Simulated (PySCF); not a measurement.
# C4H4F2O: core binding energies at several levels of theory

How much do the core binding energies of C4H4F2O (`COC1=C(F)[C@@H]1F`) depend on the level of theory, and what does each level cost?

Programs: PySCF 2.14.0, with density-fitted response routines of our own. Each step states its level of theory. These are calculated values for one molecule in the gas phase, unless marked as measured. Atoms count from 0, in the outputs and in this text.

## (1) The starting structure

11 atoms, charge 0, multiplicity 1; geometry from: GFN2-xTB. The atoms were then displaced at random by about 0.01 Å, so the start is not that level's minimum.

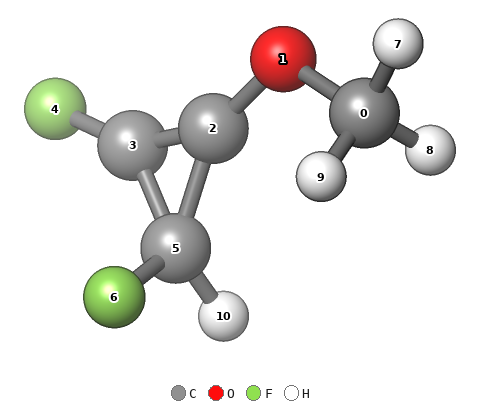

As it starts; carbon grey, oxygen red, fluorine green, hydrogen white, atoms numbered.

## (2) Relaxing the molecule at PBE0-D3(BJ)/def2-SVP

The job: settings as JSON, then the geometry in Å.

```
{"job": {"xc": "PBE0", "basis": "def2-SVP", "d3": "d3bj", "grid": 1, "shake": 0.01, "kind": "geom"}, "charge": 0, "multiplicity": 1}
C      1.838200    -0.175150    -0.280230
O      0.906790     0.936280    -0.159210
C     -0.381810     0.614280    -0.092180
C     -1.592390     0.933200     0.016300
F     -2.573420     1.845990     0.094370
C     -1.347570    -0.510420    -0.007280
F     -1.404570    -1.238570     1.180580
H      2.820050     0.256200    -0.067400
H      1.800460    -0.539520    -1.284310
H      1.571210    -0.950330     0.429610
H     -1.598840    -1.197780    -0.806000
```

Launch:

```
> OMP_NUM_THREADS=1 python probes_run.py task.json out
```

One launch serves the whole session: the jobs run in the order shown.

Standard output:

```text
step   0  E = -428.84328174  max force = 0.094370
step   1  E = -428.84499640  max force = 0.049050
step   2  E = -428.84845603  max force = 0.012491
step   3  E = -428.84983003  max force = 0.006736
step   4  E = -428.85015146  max force = 0.003661
step   5  E = -428.85019664  max force = 0.001566
step   6  E = -428.85022484  max force = 0.001203
step   7  E = -428.85023969  max force = 0.000674
step   8  E = -428.85024942  max force = 0.000294
optimisation converged
```

It took 43 s on 1 thread of Arm Neoverse V1, shared host; peak memory 0.5 GiB.

Along the way:

| step | energy from step 0 (eV) | largest force component (eV/Å) |
| --- | --- | --- |
| 0 | 0.0000 | 4.8527 |
| 1 | -0.0467 | 2.5223 |
| 2 | -0.1408 | 0.6423 |
| 3 | -0.1782 | 0.3464 |
| 4 | -0.1869 | 0.1883 |
| 5 | -0.1882 | 0.0805 |
| 6 | -0.1889 | 0.0619 |
| 7 | -0.1893 | 0.0347 |
| 8 | -0.1896 | 0.0151 |

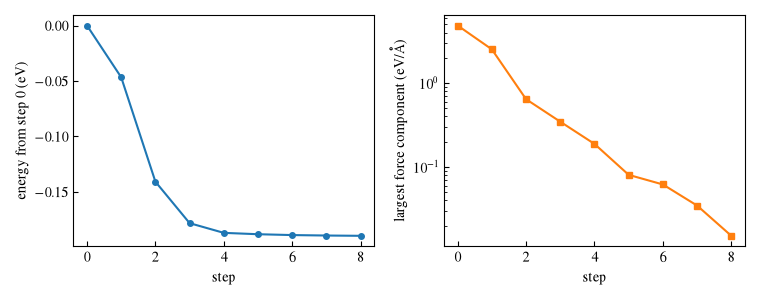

Energy and force, step by step.

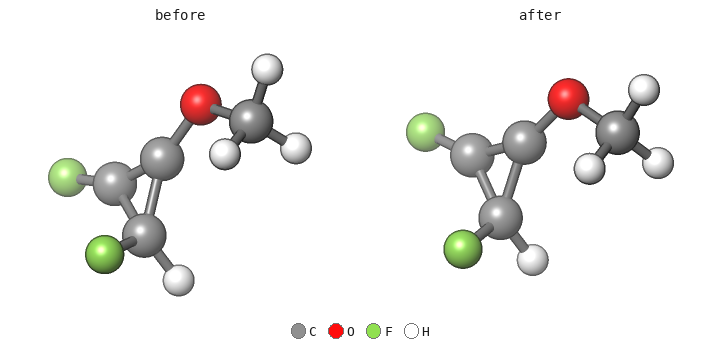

The geometry before (left) and after (right).

Close pairs (by a distance rule), those that changed most:

| bond | before (Å) | after (Å) | change (Å) |
| --- | --- | --- | --- |
| C2–C3 | 1.257 | 1.304 | +0.047 |
| C0–O1 | 1.455 | 1.418 | -0.037 |
| C3–F4 | 1.342 | 1.308 | -0.035 |
| C0–H8 | 1.069 | 1.102 | +0.033 |
| C5–H10 | 1.083 | 1.103 | +0.020 |
| C0–H9 | 1.084 | 1.101 | +0.017 |
| O1–C2 | 1.330 | 1.315 | -0.015 |
| C5–F6 | 1.394 | 1.382 | -0.012 |

The end geometry stands in the next job.

| at the end point | value |
| --- | --- |
| point group (found at 0.08 Å tolerance) | C1 |
| rotational constants (GHz, main isotopes) | 3.814, 1.979, 1.375 |
| dipole moment (D) | 2.87 |

## (3) Core holes by ΔSCF: SCAN, X2C

The job: settings as JSON, then the geometry in Å.

```
{"job": {"kind": "xps"}, "charge": 0, "multiplicity": 1}
C      1.726329    -0.518084    -0.349945
O      1.100096     0.721744    -0.065791
C     -0.211383     0.676471     0.015552
C     -1.374220     1.237807     0.197316
F     -2.092308     2.309444     0.412073
C     -1.410183    -0.200992    -0.018521
F     -1.635165    -1.064061     1.037156
H      2.803757    -0.364522    -0.216911
H      1.529579    -0.831589    -1.387517
H      1.375430    -1.300619     0.341149
H     -1.789609    -0.690135    -0.931729
```

Method: delta-SCF UKS SCAN, pcX-2 on the ionised atom, pcseg-1 elsewhere, spin-free X2C.

Standard output:

```text
ground state, core basis on atom 0 (C), 149 functions
  cycle   1  E = -429.60555336  |g| = 6.45e-01
  cycle   2  E = -429.45594936  |g| = 1.13e+00
  cycle   3  E = -429.66905654  |g| = 1.73e-01
  cycle   4  E = -429.67452925  |g| = 8.28e-02
  cycle   5  E = -429.67587472  |g| = 2.98e-02
  cycle   6  E = -429.67608250  |g| = 5.36e-03
  cycle   7  E = -429.67608669  |g| = 1.81e-03
  cycle   8  E = -429.67608716  |g| = 6.54e-04
  cycle   9  E = -429.67608815  |g| = 1.31e-04
  E(ground) = -429.68092478 Eh
hole in C 1s of atom 0
  cycle   1  E = -418.35729486  |g| = 1.50e+00
  cycle   2  E = -415.97622327  |g| = 2.43e+00
  cycle   3  E = -418.35096401  |g| = 1.10e+00
  cycle   4  E = -418.80858484  |g| = 4.94e-01
  cycle   5  E = -418.88889770  |g| = 1.95e-01
  cycle   6  E = -418.90166009  |g| = 9.50e-02
  cycle   7  E = -418.90565680  |g| = 2.64e-02
  cycle   8  E = -418.90592970  |g| = 9.38e-03
  cycle   9  E = -418.90596312  |g| = 5.29e-03
  cycle  10  E = -418.90597718  |g| = 2.05e-03
  cycle  11  E = -418.90598140  |g| = 1.16e-03
  cycle  12  E = -418.90598271  |g| = 6.13e-04
  cycle  13  E = -418.90598297  |g| = 2.19e-04
  E(ion) = -418.91010913 Eh   <S^2> = 0.7749   hole on atom = 1.000   binding energy = 293.089 eV
ground state, core basis on atom 1 (O), 149 functions
  cycle   1  E = -429.70509736  |g| = 9.61e-02
  cycle   2  E = -429.70428607  |g| = 7.03e-02
  cycle   3  E = -429.70406575  |g| = 7.66e-02
  cycle   4  E = -429.70530004  |g| = 9.90e-03
  cycle   5  E = -429.70532352  |g| = 1.76e-03
  cycle   6  E = -429.70532284  |g| = 4.44e-04
  E(ground) = -429.70888207 Eh
hole in O 1s of atom 1
  cycle   1  E = -409.03483482  |g| = 2.23e+00
  cycle   2  E = -407.47871571  |g| = 2.73e+00
  cycle   3  E = -409.35135129  |g| = 1.00e+00
  cycle   4  E = -409.68001322  |g| = 6.30e-01
  cycle   5  E = -409.85360361  |g| = 1.40e-01
  cycle   6  E = -409.85847888  |g| = 8.06e-02
  cycle   7  E = -409.86067835  |g| = 1.94e-02
  cycle   8  E = -409.86080811  |g| = 6.24e-03
  cycle   9  E = -409.86082649  |g| = 2.22e-03
  cycle  10  E = -409.86082912  |g| = 1.09e-03
  cycle  11  E = -409.86082939  |g| = 7.51e-04
  cycle  12  E = -409.86083113  |g| = 4.50e-04
  E(ion) = -409.86515374 Eh   <S^2> = 0.7629   hole on atom = 1.000   binding energy = 539.975 eV
ground state, core basis on atom 2 (C), 149 functions
  cycle   1  E = -429.68215643  |g| = 8.80e-02
  cycle   2  E = -429.67936007  |g| = 1.37e-01
  cycle   3  E = -429.68279531  |g| = 2.94e-02
  cycle   4  E = -429.68288711  |g| = 2.12e-02
  cycle   5  E = -429.68299484  |g| = 1.70e-03
  cycle   6  E = -429.68299553  |g| = 6.30e-04
  cycle   7  E = -429.68299676  |g| = 9.05e-05
  E(ground) = -429.68872338 Eh
hole in C 1s of atom 2
  cycle   1  E = -418.35075715  |g| = 1.52e+00
  cycle   2  E = -416.76894584  |g| = 2.42e+00
  cycle   3  E = -418.71727952  |g| = 7.07e-01
  cycle   4  E = -418.81916544  |g| = 4.99e-01
  cycle   5  E = -418.90702942  |g| = 1.76e-01
  cycle   6  E = -418.91640396  |g| = 8.20e-02
  cycle   7  E = -418.91909230  |g| = 2.15e-02
  cycle   8  E = -418.91935332  |g| = 8.10e-03
  cycle   9  E = -418.91943160  |g| = 5.47e-03
  cycle  10  E = -418.91947514  |g| = 3.63e-03
  cycle  11  E = -418.91950430  |g| = 1.72e-03
  cycle  12  E = -418.91950588  |g| = 1.10e-03
  cycle  13  E = -418.91950728  |g| = 2.61e-04
  E(ion) = -418.92476356 Eh   <S^2> = 0.8043   hole on atom = 1.000   binding energy = 292.902 eV
ground state, core basis on atom 3 (C), 149 functions
  cycle   1  E = -429.68468020  |g| = 5.88e-02
  cycle   2  E = -429.68454018  |g| = 3.11e-02
  cycle   3  E = -429.68433347  |g| = 4.33e-02
  cycle   4  E = -429.68474586  |g| = 6.07e-03
  cycle   5  E = -429.68475289  |g| = 1.23e-03
  cycle   6  E = -429.68475155  |g| = 2.48e-04
  E(ground) = -429.69007598 Eh
hole in C 1s of atom 3
  cycle   1  E = -418.34059604  |g| = 1.52e+00
  cycle   2  E = -415.31211494  |g| = 2.97e+00
  cycle   3  E = -418.54409243  |g| = 9.43e-01
  cycle   4  E = -418.80186697  |g| = 5.49e-01
  cycle   5  E = -418.90155153  |g| = 1.63e-01
  cycle   6  E = -418.90908548  |g| = 8.19e-02
  cycle   7  E = -418.91154362  |g| = 2.33e-02
  cycle   8  E = -418.91178320  |g| = 8.46e-03
  cycle   9  E = -418.91182527  |g| = 4.89e-03
  cycle  10  E = -418.91184002  |g| = 3.03e-03
  cycle  11  E = -418.91184967  |g| = 1.02e-03
  cycle  12  E = -418.91185118  |g| = 6.74e-04
  cycle  13  E = -418.91185160  |g| = 2.37e-04
  E(ion) = -418.91786705 Eh   <S^2> = 0.7886   hole on atom = 1.000   binding energy = 293.127 eV
ground state, core basis on atom 4 (F), 149 functions
  cycle   1  E = -429.72067864  |g| = 1.21e-01
  cycle   2  E = -429.71930114  |g| = 1.01e-01
  cycle   3  E = -429.71978434  |g| = 8.24e-02
  cycle   4  E = -429.72100078  |g| = 1.73e-02
  cycle   5  E = -429.72106546  |g| = 1.05e-03
  cycle   6  E = -429.72106620  |g| = 6.05e-04
  cycle   7  E = -429.72106576  |g| = 9.48e-05
  E(ground) = -429.72848773 Eh
hole in F 1s of atom 4
  cycle   1  E = -403.32296715  |g| = 2.58e+00
  cycle   2  E = -402.12641899  |g| = 2.63e+00
  cycle   3  E = -403.38022868  |g| = 1.25e+00
  cycle   4  E = -404.06540844  |g| = 5.98e-01
  cycle   5  E = -404.20913572  |g| = 1.89e-01
  cycle   6  E = -404.21901850  |g| = 1.06e-01
  cycle   7  E = -404.22312466  |g| = 2.10e-02
  cycle   8  E = -404.22331026  |g| = 6.90e-03
  cycle   9  E = -404.22333178  |g| = 2.09e-03
  cycle  10  E = -404.22333377  |g| = 1.11e-03
  cycle  11  E = -404.22333561  |g| = 6.03e-04
  cycle  12  E = -404.22333588  |g| = 3.56e-04
  E(ion) = -404.23649112 Eh   <S^2> = 0.7585   hole on atom = 1.000   binding energy = 693.673 eV
ground state, core basis on atom 5 (C), 149 functions
  cycle   1  E = -429.68136907  |g| = 1.04e-01
  cycle   2  E = -429.67837586  |g| = 1.59e-01
  cycle   3  E = -429.68242727  |g| = 2.57e-02
  cycle   4  E = -429.68245741  |g| = 2.14e-02
  cycle   5  E = -429.68256951  |g| = 2.91e-03
  cycle   6  E = -429.68256990  |g| = 8.22e-04
  cycle   7  E = -429.68257241  |g| = 1.60e-04
  E(ground) = -429.68727916 Eh
hole in C 1s of atom 5
  cycle   1  E = -418.33114714  |g| = 1.51e+00
  cycle   2  E = -415.67657220  |g| = 2.83e+00
  cycle   3  E = -418.57829937  |g| = 8.79e-01
  cycle   4  E = -418.80333451  |g| = 4.96e-01
  cycle   5  E = -418.88084288  |g| = 1.44e-01
  cycle   6  E = -418.88648804  |g| = 6.85e-02
  cycle   7  E = -418.88822722  |g| = 2.16e-02
  cycle   8  E = -418.88842191  |g| = 8.19e-03
  cycle   9  E = -418.88844360  |g| = 5.35e-03
  cycle  10  E = -418.88845804  |g| = 1.55e-03
  cycle  11  E = -418.88845954  |g| = 8.70e-04
  cycle  12  E = -418.88846028  |g| = 4.74e-04
  E(ion) = -418.89438608 Eh   <S^2> = 0.7745   hole on atom = 1.000   binding energy = 293.690 eV
ground state, core basis on atom 6 (F), 149 functions
  cycle   1  E = -429.72052334  |g| = 1.18e-01
  cycle   2  E = -429.71999449  |g| = 7.05e-02
  cycle   3  E = -429.72000573  |g| = 7.10e-02
  cycle   4  E = -429.72074577  |g| = 3.80e-03
  cycle   5  E = -429.72074887  |g| = 1.25e-03
  cycle   6  E = -429.72074942  |g| = 4.09e-04
  E(ground) = -429.72818963 Eh
hole in F 1s of atom 6
  cycle   1  E = -403.38461468  |g| = 2.58e+00
  cycle   2  E = -402.79583530  |g| = 2.40e+00
  cycle   3  E = -403.97652285  |g| = 8.00e-01
  cycle   4  E = -404.16856198  |g| = 5.16e-01
  cycle   5  E = -404.27785890  |g| = 1.17e-01
  cycle   6  E = -404.28082799  |g| = 7.40e-02
  cycle   7  E = -404.28316331  |g| = 1.49e-02
  cycle   8  E = -404.28325047  |g| = 6.92e-03
  cycle   9  E = -404.28327095  |g| = 1.80e-03
  cycle  10  E = -404.28327230  |g| = 6.53e-04
  cycle  11  E = -404.28327165  |g| = 3.51e-04
  E(ion) = -404.29798291 Eh   <S^2> = 0.7582   hole on atom = 1.000   binding energy = 691.991 eV
```

Run time: 42 s. Hardware: 1 thread of Arm Neoverse V1, shared host; peak memory 0.5 GiB.

Binding energies by hole, beside the orbital energy of the ground state; the difference holds orbital relaxation and, for a density functional, its self-interaction error:

| hole | stands for | environment | ΔSCF (eV) | −ε (eV) | ⟨S²⟩ |
| --- | --- | --- | --- | --- | --- |
| C1s on C0 | C0 | methyl carbon bonded to O | 293.09 | 275.7 | 0.775 |
| O1s on O1 | O1 | ether oxygen | 539.98 | 518.5 | 0.763 |
| C1s on C2 | C2 | alkene carbon bearing oxygen | 292.90 | 276.0 | 0.804 |
| C1s on C3 | C3 | β carbon of an enol-ether or enamine type C=C | 293.13 | 276.3 | 0.789 |
| F1s on F4 | F4 | vinylic fluorine | 693.67 | 667.9 | 0.759 |
| C1s on C5 | C5 | three-membered-ring carbon bearing a halogen | 293.69 | 276.5 | 0.775 |
| F1s on F6 | F6 | fluorine on an sp3 carbon | 691.99 | 666.2 | 0.758 |

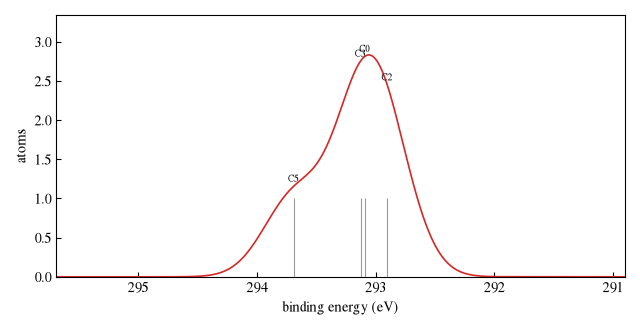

The C1s photoelectron lines, weighted by the number of atoms. Lines are broadened to a width of 0.60 eV (Gaussian).

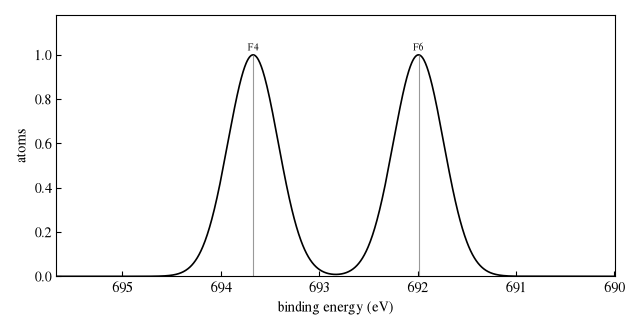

The F1s photoelectron lines, weighted by the number of atoms. Lines are broadened to a width of 0.60 eV (Gaussian).

## (4) Core-electron binding energies: B3LYP, X2C

The job, as its differences from that of step 3:

```diff
@@ -1,2 +1,2 @@
-{"job": {"kind": "xps"}, "charge": 0, "multiplicity": 1}
+{"job": {"kind": "xps", "xc": "B3LYP"}, "charge": 0, "multiplicity": 1}
 C      1.726329    -0.518084    -0.349945
```

With the program's defaults for keys left out, this is: delta-SCF UKS B3LYP, pcX-2 on the ionised atom, pcseg-1 elsewhere, spin-free X2C.

Standard output:

```text
ground state, core basis on atom 0 (C), 149 functions
  cycle   1  E = -429.74833817  |g| = 6.75e-01
  cycle   2  E = -429.61021819  |g| = 1.12e+00
  cycle   3  E = -429.82418054  |g| = 1.18e-01
  cycle   4  E = -429.82624578  |g| = 6.85e-02
  cycle   5  E = -429.82719344  |g| = 1.70e-02
  cycle   6  E = -429.82725761  |g| = 4.10e-03
  cycle   7  E = -429.82726127  |g| = 1.11e-03
  cycle   8  E = -429.82726106  |g| = 2.32e-04
  E(ground) = -429.82759267 Eh
hole in C 1s of atom 0
  cycle   1  E = -418.51064855  |g| = 1.50e+00
  cycle   2  E = -416.49674001  |g| = 2.35e+00
  cycle   3  E = -418.70620482  |g| = 8.78e-01
  cycle   4  E = -418.97830013  |g| = 4.38e-01
  cycle   5  E = -419.04411780  |g| = 1.43e-01
  cycle   6  E = -419.05129677  |g| = 6.74e-02
  cycle   7  E = -419.05334872  |g| = 1.53e-02
  cycle   8  E = -419.05343264  |g| = 4.33e-03
  cycle   9  E = -419.05344106  |g| = 2.15e-03
  cycle  10  E = -419.05344276  |g| = 7.68e-04
  cycle  11  E = -419.05344418  |g| = 3.62e-04
  E(ion) = -419.05378289 Eh   <S^2> = 0.7617   hole on atom = 1.000   binding energy = 293.170 eV
ground state, core basis on atom 1 (O), 149 functions
  cycle   1  E = -429.85505693  |g| = 6.79e-02
  cycle   2  E = -429.85472979  |g| = 4.96e-02
  cycle   3  E = -429.85484325  |g| = 4.19e-02
  cycle   4  E = -429.85518227  |g| = 5.10e-03
  cycle   5  E = -429.85518917  |g| = 6.61e-04
  cycle   6  E = -429.85518879  |g| = 1.80e-04
  E(ground) = -429.85558288 Eh
hole in O 1s of atom 1
  cycle   1  E = -409.19902327  |g| = 2.24e+00
  cycle   2  E = -408.13153603  |g| = 2.55e+00
  cycle   3  E = -409.73406988  |g| = 7.72e-01
  cycle   4  E = -409.88910745  |g| = 5.31e-01
  cycle   5  E = -410.01682164  |g| = 7.73e-02
  cycle   6  E = -410.01840979  |g| = 3.89e-02
  cycle   7  E = -410.01895798  |g| = 1.01e-02
  cycle   8  E = -410.01899194  |g| = 2.44e-03
  cycle   9  E = -410.01899486  |g| = 8.78e-04
  cycle  10  E = -410.01899506  |g| = 2.71e-04
  E(ion) = -410.01948191 Eh   <S^2> = 0.7574   hole on atom = 1.000   binding energy = 539.768 eV
ground state, core basis on atom 2 (C), 149 functions
  cycle   1  E = -429.83277630  |g| = 6.81e-02
  cycle   2  E = -429.83187775  |g| = 8.95e-02
  cycle   3  E = -429.83327906  |g| = 1.46e-02
  cycle   4  E = -429.83330181  |g| = 8.76e-03
  cycle   5  E = -429.83331979  |g| = 1.31e-03
  cycle   6  E = -429.83331963  |g| = 2.14e-04
  E(ground) = -429.83360555 Eh
hole in C 1s of atom 2
  cycle   1  E = -418.50491578  |g| = 1.53e+00
  cycle   2  E = -417.35280663  |g| = 2.20e+00
  cycle   3  E = -418.94560874  |g| = 5.47e-01
  cycle   4  E = -419.01519545  |g| = 3.57e-01
  cycle   5  E = -419.06047454  |g| = 1.04e-01
  cycle   6  E = -419.06401888  |g| = 3.75e-02
  cycle   7  E = -419.06453802  |g| = 1.03e-02
  cycle   8  E = -419.06459604  |g| = 3.40e-03
  cycle   9  E = -419.06461424  |g| = 1.98e-03
  cycle  10  E = -419.06462152  |g| = 1.11e-03
  cycle  11  E = -419.06462482  |g| = 4.49e-04
  E(ion) = -419.06493083 Eh   <S^2> = 0.7719   hole on atom = 1.000   binding energy = 293.031 eV
ground state, core basis on atom 3 (C), 149 functions
  cycle   1  E = -429.83441305  |g| = 5.07e-02
  cycle   2  E = -429.83401393  |g| = 5.21e-02
  cycle   3  E = -429.83449614  |g| = 2.23e-02
  cycle   4  E = -429.83459637  |g| = 9.12e-03
  cycle   5  E = -429.83461177  |g| = 3.13e-04
  E(ground) = -429.83491595 Eh
hole in C 1s of atom 3
  cycle   1  E = -418.49456553  |g| = 1.52e+00
  cycle   2  E = -417.06026664  |g| = 2.35e+00
  cycle   3  E = -418.91066759  |g| = 6.06e-01
  cycle   4  E = -418.99528074  |g| = 4.12e-01
  cycle   5  E = -419.05517959  |g| = 1.00e-01
  cycle   6  E = -419.05855926  |g| = 2.57e-02
  cycle   7  E = -419.05878978  |g| = 9.83e-03
  cycle   8  E = -419.05882772  |g| = 2.97e-03
  cycle   9  E = -419.05883631  |g| = 1.14e-03
  cycle  10  E = -419.05883848  |g| = 1.21e-03
  cycle  11  E = -419.05883868  |g| = 1.99e-04
  E(ion) = -419.05907930 Eh   <S^2> = 0.7687   hole on atom = 1.000   binding energy = 293.225 eV
ground state, core basis on atom 4 (F), 149 functions
  cycle   1  E = -429.87697554  |g| = 8.75e-02
  cycle   2  E = -429.87651248  |g| = 7.11e-02
  cycle   3  E = -429.87702851  |g| = 3.94e-02
  cycle   4  E = -429.87724715  |g| = 5.79e-03
  cycle   5  E = -429.87725534  |g| = 1.11e-03
  cycle   6  E = -429.87725589  |g| = 4.27e-04
  E(ground) = -429.87785691 Eh
hole in F 1s of atom 4
  cycle   1  E = -403.48885625  |g| = 2.60e+00
  cycle   2  E = -402.71812863  |g| = 2.50e+00
  cycle   3  E = -403.87985331  |g| = 1.01e+00
  cycle   4  E = -404.25387421  |g| = 5.63e-01
  cycle   5  E = -404.39076647  |g| = 1.13e-01
  cycle   6  E = -404.39360255  |g| = 7.44e-02
  cycle   7  E = -404.39564756  |g| = 1.24e-02
  cycle   8  E = -404.39571277  |g| = 2.85e-03
  cycle   9  E = -404.39571605  |g| = 1.18e-03
  cycle  10  E = -404.39571728  |g| = 3.16e-04
  E(ion) = -404.39620903 Eh   <S^2> = 0.7555   hole on atom = 1.000   binding energy = 693.391 eV
ground state, core basis on atom 5 (C), 149 functions
  cycle   1  E = -429.83173635  |g| = 7.44e-02
  cycle   2  E = -429.83064472  |g| = 1.02e-01
  cycle   3  E = -429.83235055  |g| = 1.29e-02
  cycle   4  E = -429.83236739  |g| = 8.17e-03
  cycle   5  E = -429.83238255  |g| = 1.05e-03
  cycle   6  E = -429.83238277  |g| = 2.66e-04
  E(ground) = -429.83268951 Eh
hole in C 1s of atom 5
  cycle   1  E = -418.48555743  |g| = 1.51e+00
  cycle   2  E = -416.85049944  |g| = 2.46e+00
  cycle   3  E = -418.89416938  |g| = 5.96e-01
  cycle   4  E = -418.98180105  |g| = 3.93e-01
  cycle   5  E = -419.03324446  |g| = 8.91e-02
  cycle   6  E = -419.03585760  |g| = 3.35e-02
  cycle   7  E = -419.03629383  |g| = 1.19e-02
  cycle   8  E = -419.03635521  |g| = 2.54e-03
  cycle   9  E = -419.03635870  |g| = 1.44e-03
  cycle  10  E = -419.03635963  |g| = 7.72e-04
  cycle  11  E = -419.03636055  |g| = 2.00e-04
  E(ion) = -419.03657318 Eh   <S^2> = 0.7624   hole on atom = 1.000   binding energy = 293.777 eV
ground state, core basis on atom 6 (F), 149 functions
  cycle   1  E = -429.87757919  |g| = 8.50e-02
  cycle   2  E = -429.87723938  |g| = 6.15e-02
  cycle   3  E = -429.87756817  |g| = 4.02e-02
  cycle   4  E = -429.87779852  |g| = 3.18e-03
  cycle   5  E = -429.87780071  |g| = 9.90e-04
  cycle   6  E = -429.87780140  |g| = 2.78e-04
  E(ground) = -429.87814615 Eh
hole in F 1s of atom 6
  cycle   1  E = -403.55215705  |g| = 2.60e+00
  cycle   2  E = -403.20968281  |g| = 2.32e+00
  cycle   3  E = -404.28828875  |g| = 6.19e-01
  cycle   4  E = -404.37852457  |g| = 4.26e-01
  cycle   5  E = -404.45699224  |g| = 6.36e-02
  cycle   6  E = -404.45774676  |g| = 4.42e-02
  cycle   7  E = -404.45853621  |g| = 5.85e-03
  cycle   8  E = -404.45854916  |g| = 2.79e-03
  cycle   9  E = -404.45855245  |g| = 7.41e-04
  cycle  10  E = -404.45855291  |g| = 1.97e-04
  E(ion) = -404.45893761 Eh   <S^2> = 0.7555   hole on atom = 1.000   binding energy = 691.692 eV
```

Run time: 52 s. Hardware: 1 thread of Arm Neoverse V1, shared host; peak memory 0.6 GiB.

Binding energies by hole, beside the orbital energy of the ground state; the difference holds orbital relaxation and, for a density functional, its self-interaction error:

| hole | stands for | environment | ΔSCF (eV) | −ε (eV) | ⟨S²⟩ |
| --- | --- | --- | --- | --- | --- |
| C1s on C0 | C0 | methyl carbon bonded to O | 293.17 | 279.0 | 0.762 |
| O1s on O1 | O1 | ether oxygen | 539.77 | 522.7 | 0.757 |
| C1s on C2 | C2 | alkene carbon bearing oxygen | 293.03 | 279.4 | 0.772 |
| C1s on C3 | C3 | β carbon of an enol-ether or enamine type C=C | 293.23 | 279.7 | 0.769 |
| F1s on F4 | F4 | vinylic fluorine | 693.39 | 673.4 | 0.755 |
| C1s on C5 | C5 | three-membered-ring carbon bearing a halogen | 293.78 | 279.9 | 0.762 |
| F1s on F6 | F6 | fluorine on an sp3 carbon | 691.69 | 671.7 | 0.756 |

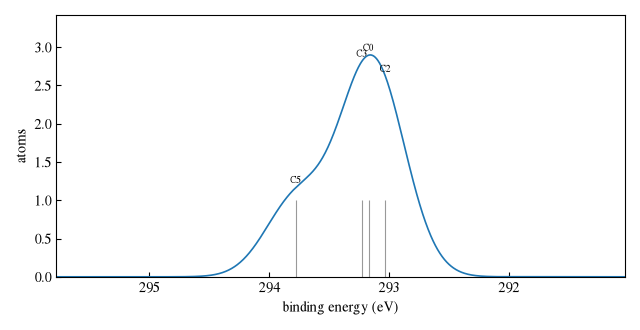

The C1s photoelectron lines, weighted by the number of atoms. Lines are broadened to a width of 0.60 eV (Gaussian).

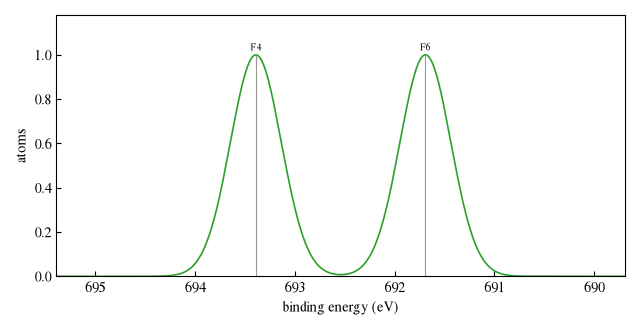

The F1s photoelectron lines, weighted by the number of atoms. Lines are broadened to a width of 0.60 eV (Gaussian).

[end of part 1 of 4]
